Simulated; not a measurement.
# Phonons of Ti-Re-Re-Ti stack of (100) layers, part 2 of 3

The plan: relax Ti-Re-Re-Ti stack of (100) layers, check its phonons, and, if the lattice is stable, compute its Eliashberg function and ρ(T).

DFT PBEsol, scalar-relativistic, plane waves, PAW; PAW set soft_1.

So far: Set-up; Rough relaxation.

## Step 3: Relaxation

Lattice constant and positions set the bands and the force constants, so the cell is relaxed first.

Input file input.yaml:

```yaml
crystal:
  lattice:
    - [2.8700408521, 0.0, 0.0]
    - [0.0, 2.8700408521, 0.0]
    - [0.0, 0.0, 35.466521122]
  atoms:
    - { symbol: Ti, position: [0.0, 0.0, 0.1635378973] }
    - { symbol: Re, position: [0.5, 0.5, 0.2135286725] }
    - { symbol: Re, position: [0.0, 0.0, 0.2610952677] }
    - { symbol: Ti, position: [0.5, 0.5, 0.3110860429] }
  periodic: [true, true, false]
kpoints:
  mp_grid: { grid: [10, 10, 1] }
hamiltonian:
  xc: pbesol
  pseudopotentials: { kind: paw, paw: { folder: soft_1 }, xc_functional: pbe }
scf:
  occupations: { method: gaussian, width: 0.1 }
output:
  forces: true
  stress: true
  eigenvalues: true
relax:
  adjacent_minimum: "off"
  f_tol: 0.005
  max_steps: 80
  cell: { stress_2d_tol: 0.02 }
```

Run with:

```sh
dft run input.yaml --threads 4 --pin off --max-ram 12288MiB --backend cpu --events-out ev --progress --plain --runs-dir out
```

Numbers of over 12 decimals in the logs are rounded to 6 here.

The program printed:

```text
[the first part of the log is left out]
  E_aug_tail   = -0.000042  (compensation charges beyond the density's cutoff)
  E_ewald      = 100845.673815
  E_core_change = 0.745422  (= ΣΔE_core)
  E_smearing   = -0.031091  (= −TS)
  E_closure    = 0.000000  (closes the sum)
  Σ components = -26422.837079   (vs F -26422.837079, Δ=0.00e0)
--- Forces (eV/Å), atoms counted from 1 ---
  atom   1  Ti     0.00000000     0.00000000    -0.00000072
  atom   2  Re     0.00000000     0.00000000     0.00060306
[...]
0.000000       0.000000       0.000000
  P = ½ c Tr σ = 0.0005 N/m
--- Band table (eV; the first three rows and the last of 21) ---
[...]
--- Relaxed structure (5 steps of the walk, 4 accepted, 1 SCFs on fresh bases) ---
[...]
cell:  # Å, volume = 294.4764 Å³
    - [2.881482, 0, 0.0]
    - [0, 2.881482, 0.0]
    - [0.0, 0.0, 35.466521122]
  atoms:
    - { symbol: Ti, position: [0, 0, 0.164181] }
    - { symbol: Re, position: [0.500000, 0.500000, 0.213648] }
    - { symbol: Re, position: [0, 0, 0.260976] }
    - { symbol: Ti, position: [0.500000, 0.500000, 0.310442] }
```

Run time: 27 s. Hardware: 4 threads of Arm Neoverse V1, shared host; peak memory 0.72 GiB; 1.7 min of CPU time.

Relaxation path:

| step | energy less that of the first step (eV) | largest force component (eV/Å) | volume (Å³) |
| --- | --- | --- | --- |
| 1 | 0.0000 | 0.0632 | 292.14 |
| 2 | -0.0016 | 0.0270 | 294.20 |
| 3 | -0.0016 | 0.0367 | 294.80 |
| 4 | -0.0017 | 0.0050 | 294.45 |
| 5 | -0.0017 | 0.0006 | 294.48 |
| 6 | -0.0019 | 0.0006 | 294.48 |

The log counts 1 steps on a newly chosen plane-wave basis, not all of them marked here; energy and pressure can jump at such steps. Relaxation step 3 was tried and not accepted.

| cell as run | before | after | change |
| --- | --- | --- | --- |
| a (Å) | 2.870 | 2.881 | +0.4 % |
| b (Å) | 2.870 | 2.881 | +0.4 % |

The atoms that moved most (Å, along periodic axes as changes of fractional coordinates times the final cell, across vacuum about the mean position):

| atom | dx | dy | dz | length |
| --- | --- | --- | --- | --- |
| Ti1 | 0.000 | 0.000 | 0.023 | 0.023 |
| Ti4 | 0.000 | 0.000 | -0.023 | 0.023 |

The relaxed structure:

```xyz
4
Lattice="2.8815 0.0000 0.0000 0.0000 2.8815 0.0000 0.0000 0.0000 35.4665" Properties=species:S:1:pos:R:3
Ti    0.0000    0.0000    5.8229
Re    1.4407    1.4407    7.5773
Re    0.0000    0.0000    9.2559
Ti    1.4407    1.4407   11.0103
```

The relaxation ends with a largest force component of 6.0e-4 eV/Å.

## Step 4: Relaxing tightly for phonons

Phonons are second derivatives about the minimum, so the remaining forces must be small: the thresholds are tightened.

input.yaml, the sections that differ from step 3:

```yaml
crystal:
  lattice:
    - [2.8814820839, 0.0, 0.0]
    - [0.0, 2.8814820839, 0.0]
    - [0.0, 0.0, 35.466521122]
  atoms:
    - { symbol: Ti, position: [0.0, 0.0, 0.1641814691] }
    - { symbol: Re, position: [0.5, 0.5, 0.2136477345] }
    - { symbol: Re, position: [0.0, 0.0, 0.2609762057] }
    - { symbol: Ti, position: [0.5, 0.5, 0.3104424711] }
  periodic: [true, true, false]
scf:
  occupations: { method: methfessel_paxton, width: 0.2 }
relax:
  adjacent_minimum: "off"
  f_tol: 0.001
  max_steps: 60
  cell: { stress_2d_tol: 0.002 }
# kpoints, hamiltonian, output: as in step 3
```

The program printed:

```text
[the first part of the log is left out]
  E_aug_tail   = -0.000042  (compensation charges beyond the density's cutoff)
  E_ewald      = 100968.827369
  E_core_change = 0.745422  (= ΣΔE_core)
  E_smearing   = 0.003658  (= −TS)
  E_closure    = -0.000000  (closes the sum)
  Σ components = -26422.822689   (vs F -26422.822689, Δ=0.00e0)
--- Forces (eV/Å), atoms counted from 1 ---
  atom   1  Ti     0.00000000     0.00000000     0.00006788
  atom   2  Re    -0.00000000     0.00000000    -0.00055339
[...]
0.000000       0.000000       0.000000
  P = ½ c Tr σ = -0.0001 N/m
--- Band table (eV; the first three rows and the last of 21) ---
[...]
--- Relaxed structure (4 steps of the walk, 4 accepted, 1 SCFs on fresh bases) ---
[...]
cell:  # Å, volume = 293.9939 Å³
    - [2.879121, 0, 0.0]
    - [0, 2.879121, 0.0]
    - [0.0, 0.0, 35.466521122]
  atoms:
    - { symbol: Ti, position: [0, 0, 0.164066] }
    - { symbol: Re, position: [0.500000, 0.500000, 0.213619] }
    - { symbol: Re, position: [0, 0, 0.261005] }
    - { symbol: Ti, position: [0.500000, 0.500000, 0.310558] }
```

The job ended after 22 s (4 threads; peak memory 0.73 GiB; 84 s of CPU time).

Little changed from the start: no atom moved by 0.005 Å and no cell edge by 0.1 %.

## Step 5: Phonons by linear response: q 2×2×1, k 6×6×1

Before any scattering is computed, the phonons show whether the structure is a minimum.

input.yaml, the sections that differ from step 4:

```yaml
crystal:
  lattice:
    - [2.8791206461, 0.0, 0.0]
    - [0.0, 2.8791206461, 0.0]
    - [0.0, 0.0, 35.466521122]
  atoms:
    - { symbol: Ti, position: [0.0, 0.0, 0.1640656267] }
    - { symbol: Re, position: [0.5, 0.5, 0.213618776] }
    - { symbol: Re, position: [0.0, 0.0, 0.2610051642] }
    - { symbol: Ti, position: [0.5, 0.5, 0.3105583135] }
  periodic: [true, true, false]
kpoints:
  mp_grid: { grid: [6, 6, 1] }
output:
  eigenvalues: true
phonons:
  method: dfpt
  qmesh: [2, 2, 1]
  temperatures: { t_max: 1000, t_step: 50 }
  qpath:
    path: [[0.0, 0.0, 0.0], [0.0, 0.5, 0.0], [0.5, 0.5, 0.0], [0.0, 0.0, 0.0]]
    npoints: 10
# hamiltonian, scf: as in step 4
# relax: removed
```

The program printed:

```text
Warning: crystal.symmetry: narrowed to the stabiliser of the run's FFT grids — unitary ops 16 → 8. A phonons.method: dfpt run fills in the rows of the dynamical matrix that it does not solve by its symmetry operations, which is exact only for operations that map its FFT grids onto themselves: filled in by any other, the frequencies could depend on the order in which like atoms are typed, or, by more than the grids' own error, on where the crystal sits among the grids' points. Excluded: 8 operations. The run can therefore solve more perturbations, solve them on more k-points, or both, and cost more. [rest of the remark cut]
[...]
Crystal: 4 atoms, lattice volume = 293.994 Å³
Basis set: ecut = 420 eV, 5707 PW (Γ), exchange–correlation on 40×40×480 points (8 copies of the dense FFT grid, shifted against one another)
Bands: 33, of which v1, the nominal top of the filled ones, is band 27 counted from 1 (26 counted from 0)
Symmetry: 16 space group operations
k-points: 10 of 36 (irreducible under 8 space group operations)
[...]
SCF iter   1: F=—  HF=-26426.387562 eV  |F-HF|=—  |Δ(HF+E_count)|=         —  Δρ=3.94e-2  dr2=3.28e1  ethr=3.10e-3  ⟨swp⟩=11.7  Hψ=2343  notcnv=0
[...]
SCF iter   2: F=—  HF=-26428.850689 eV  |F-HF|=—  |Δ(HF+E_count)|=    2.46e0  S|Δr|=    0.00e0  Δρ=4.22e-2  dr2=1.67e2  ethr=3.10e-3  ⟨swp⟩=10.5  Hψ=4161  notcnv=0  recentre
automatic band count: the SCF goes on with 39 bands, as 33 were too few: they end inside the smearing window of the response
SCF iter   3: F=—  HF=-26423.492666 eV  |F-HF|=—  |Δ(HF+E_count)|=    5.36e0  S|Δr|=    0.00e0  Δρ=1.83e-2  dr2=1.04e1  ethr=3.10e-3  ⟨swp⟩=7.0  Hψ=1322  notcnv=0  defer=25
[...]
SCF iter  19: F=-26422.760330 eV  HF=-26422.760330 eV  |F-HF|=6.18e-11  |Δ(HF+E_count)|=  3.17e-10  S|Δr|=    0.00e0  Δρ=2.63e-8  dr2=1.63e-12  ethr=1.00e-12  ⟨swp⟩=31.7  Hψ=4138  notcnv=0
SCF 1 converged in 19 iterations: F = -26422.760330 eV  dr2 = 1.63e-12
[...]
phonons: the bands overlap, so this run is a metal and interpolates without the dipole-dipole term. If the crystal is really an insulator or semiconductor, its LO-TO splitting is missing
NSCF: frozen V_eff on 10 k-points
[...]
DFPT response loops at q = (0, 0, 0) (fractional): preconditioner auto → none (partly filled bands, converged f_vac=0.721); β = 0.50; Broyden in place of MSR1
[...]
SCF converged after 19 iterations
Stability not checked: this state was not tested for a lower state beside it, because cold or Methfessel-Paxton smearing, or corrected tetrahedra, fill the levels in a way that the test cannot read (fill_not_monotonic; see scf.lower_state_search)
Free energy (F): -26422.760330 eV
[...]
Internal energy: -26422.738633 eV  (E = F + TS)
E sigma→0 (E₀):  -26422.754906 eV
Entropy (-TS):   -0.021698 eV (-5.424 meV/atom)
Fermi energy:    -4.498986 eV
[...]
--- Band table (eV; the first three rows and the last of 10) ---
  k-point 0: bands = [... 23 lower, -6.2407, -5.3582, -4.8958, -4.6320, -4.6086, -4.3529, -4.1905, -4.1905, ... 8 higher]
  k-point 1: bands = [... 23 lower, -6.2848, -5.5846, -5.0558, -4.8571, -4.6300, -4.4769, -3.8810, -3.7059, ... 8 higher]
  k-point 2: bands = [... 23 lower, -5.8527, -5.6932, -5.3915, -4.9154, -4.7447, -4.3511, -4.2337, -4.1707, ... 8 higher]
  k-point 9: bands = [... 23 lower, -6.9128, -4.8475, -4.8475, -2.5427, -2.5427, -2.4551, -2.4551, -1.6546, ... 8 higher]
  ° read free of the cell's end (the report's vacuum.weakly_bound_levels)
--- Phonons (Γ-DFPT): 8 representative perturbations + reference (Σ response iterations 52) ---
  ASR residual: 3.103e-5 → 0.000e0 eV/Å²; symmetrization residual: 3.409e-5 eV/Å²
  The last average, over the group as it would stand without the narrowing to the FFT grids, took up to 1.067e-5 eV/Å² of the zone centre's force constants
  ASR residual per site (eV/Å²): 1.22e-5 3.07e-5 3.10e-5 6.73e-6
  Γ frequencies (cm⁻¹): -80.36 -80.36 0.00 0.00 0.00 45.74 45.74 134.60 134.60 151.44 179.81 253.25
--- Phonons (arbitrary-q DFPT): 3 irreducible q on the 2×2×1 mesh ---
  q = [0.0000, 0.0000, 0.0000] (star 1, of the zone-centre solve; hermiticity 4.50e-6, symmetrization 7.63e-13, taken by the last average 7.04e-7): -80.36 -80.36 -0.00 -0.00 0.00 45.74 45.74 134.60 134.60 151.44 179.81 253.25
  q = [0.0000, -0.5000, 0.0000] (star 2, 12 solved perturbations on 16 of 36 k-point pairs; hermiticity 4.50e-7, symmetrization 1.32e-8, taken by the last average 3.75e-7): -154.25 -154.25 74.65 74.65 118.91 118.91 145.80 145.80 204.64 204.64 236.85 236.85
  q = [-0.5000, -0.5000, 0.0000] (star 1, 8 solved perturbations in 104 linear systems a pass and spin channel, the states on 16 of 36 k-point pairs; hermiticity 1.67e-6, symmetrization 3.73e-8, taken by the last average 4.57e-7): 104.54 104.54 133.70 133.70 138.86 138.86 189.72 189.72 199.97 199.97 224.29 224.29
  sum rule: each row above includes the acoustic sum rule's correction from the zone centre's row sums; it moved no ω² by more than (0.26 cm⁻¹)²
  mesh force constants: q→R imaginary residual 1.72e-17; ASR residual 3.103e-5 → 0.000e0 eV/Å²; symmetrization residual 1.421e-14 eV/Å²
  interpolated dispersion: 31 rows × 12 modes
  density of states and harmonic sums: on the 22×22×1 q-mesh, interpolated from the force constants of a 2×2×1 supercell (no non-analytic term)
  largest difference from the sums on the solved wave vectors: F 1.95e-1 eV, S 2.62e-4 and C_V 7.31e-5 eV/K
  zero-point energy: 0.094106 eV/cell   skipped modes (ω ≤ 0): 116, of them read as no rigid motion or as one in doubt: 113 (1.467e0 modes/cell left out, lowest -154.59 cm⁻¹)   left out of the sums: 1.23e-1 of the cell's modes: C_V's classical limit lies that fraction below 3 k_B per atom; for a crystal, a wire or a layer, F and S can be off by more, and a phonons.interpolated_qmesh denser along its periods is the remedy for the sampling
```

It took 2.8 min on 4 threads; peak memory 1.2 GiB.

Reading the cycles: dr2 is the Hartree energy of the density residual (eV), the measure of convergence; HF is the Harris–Foulkes estimate of the energy, which meets the free energy F at convergence.

This step gave:

- share of imaginary modes in the plain interpolation between solved wavevectors: 0.126
- highest frequency, solved or plainly interpolated: 253.3 cm⁻¹

Solved on the 2×2×1 mesh alone; all other wavevectors are interpolated. The phonon branches at the labelled points (cm⁻¹):

| point | branch 1 | branch 2 | branch 3 | branch 4 | branch 9 | branch 10 | branch 11 | branch 12 |
| --- | --- | --- | --- | --- | --- | --- | --- | --- |
| Γ | -80 | -80 | 0 | 0 | 135 | 151 | 180 | 253 |
| X | -154 | -154 | 75 | 75 | 205 | 205 | 237 | 237 |
| M | 104 | 104 | 134 | 134 | 200 | 200 | 224 | 224 |
| Γ | -80 | -80 | 0 | 0 | 135 | 151 | 180 | 253 |

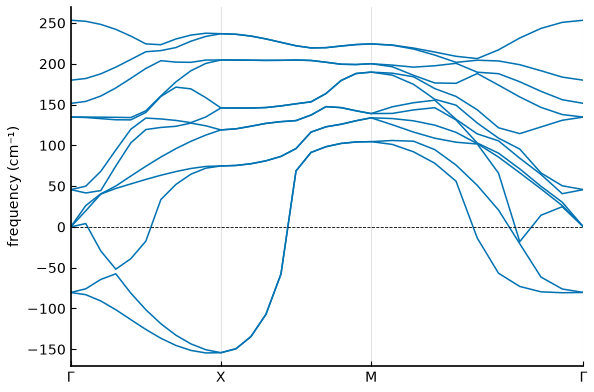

Phonon branches along the path.

Lowest modes at the softest wavevector of the mesh. Modes at q = (0.000, 0.500, 0.000), with each element's share of the kinetic energy (negative means imaginary):

| mode | frequency (cm⁻¹) | Ti % | Re % |
| --- | --- | --- | --- |
| 1 | -154.2 | 100 | 0 |
| 2 | -154.2 | 100 | 0 |
| 3 | 74.7 | 22 | 78 |
| 4 | 74.7 | 22 | 78 |
| 5 | 118.9 | 0 | 100 |
| 6 | 118.9 | 0 | 100 |

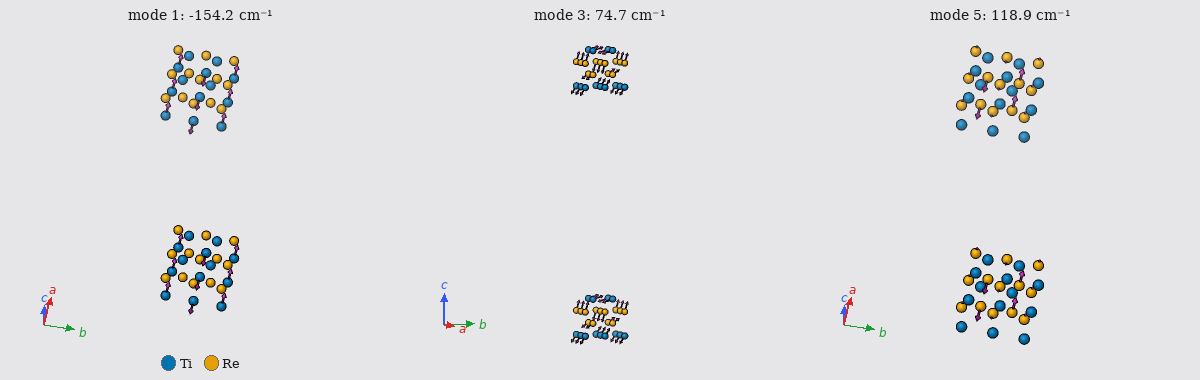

Displacement patterns of modes 1, 3 and 5 at q = (0.000, 0.500, 0.000); arrows are exaggerated. 2×2×2 cells are drawn. Some periodic images of atoms are drawn too.

Among the solved wavevectors the lowest mode, translations apart, is -154 cm⁻¹, imaginary.

(Part 2 of 3 ends here.)

[Logs are printed without paths, hosts, clocks, repeated set-up lines and the standing remarks that a program may print on its own settings, such as how far it seeks lower states.]

[Hosts, paths, dates, database ids (printed as entryN), source tags and the programs' standing remarks are cut or masked in the printed files.]
